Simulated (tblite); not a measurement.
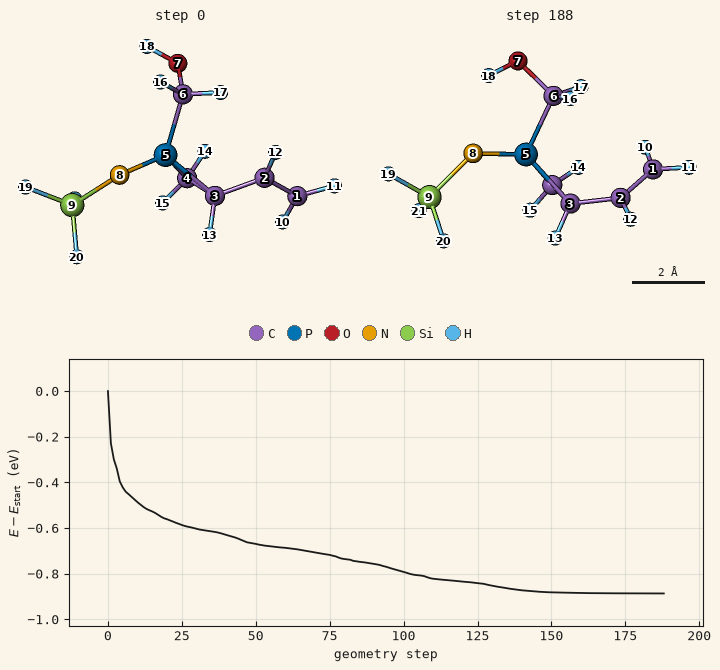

First and last geometry of a relaxation of C5H12NOPSi, with the history of the run. The picture is a ball-and-stick view, seen at a tilt.

All numbers below come from tblite, GFN2-xTB geometry optimisation, gas phase. 

What do the curves and the structures tell?

Answer. It converged. Over 188 geometry steps the energy falls by 0.886 eV. H10 moves most after the best rigid fit: 2.11 Å. By element the largest moves are H 2.11 Å, C 0.88 Å, N 0.86 Å, O 0.80 Å, P 0.44 Å, Si 0.27 Å. Some distances before and after: C3–C4 1.515 → 1.565 Å, C4–H14 1.120 → 1.081 Å, Si9–H19 1.496 → 1.459 Å, N8–Si9 1.762 → 1.727 Å. Among the angles between lasting bonds that change: C3–P5–N8 119.4° → 130.8°, C1–C2–C3 116.2° → 126.7°, C3–C2–H12 124.2° → 114.1°. Among other motions, torsion angles change about C2–C3 by about 85°, P5–C6 by about 80°, C6–O7 by about 60°.

```
step  E − E(0), eV
   0        0.0000
   1       -0.2289
   2       -0.2993
   3       -0.3394
   4       -0.3953
   5       -0.4216
   6       -0.4405
   7       -0.4516
   8       -0.4634
   9       -0.4751
  10       -0.4866
  19       -0.5572
  29       -0.5997
  38       -0.6220
  47       -0.6621
  57       -0.6833
  66       -0.6974
  76       -0.7209
  85       -0.7475
  94       -0.7691
 104       -0.8053
 113       -0.8260
 122       -0.8365
 132       -0.8573
 141       -0.8736
 151       -0.8818
 160       -0.8842
 169       -0.8855
 179       -0.8859
 188       -0.8863
```
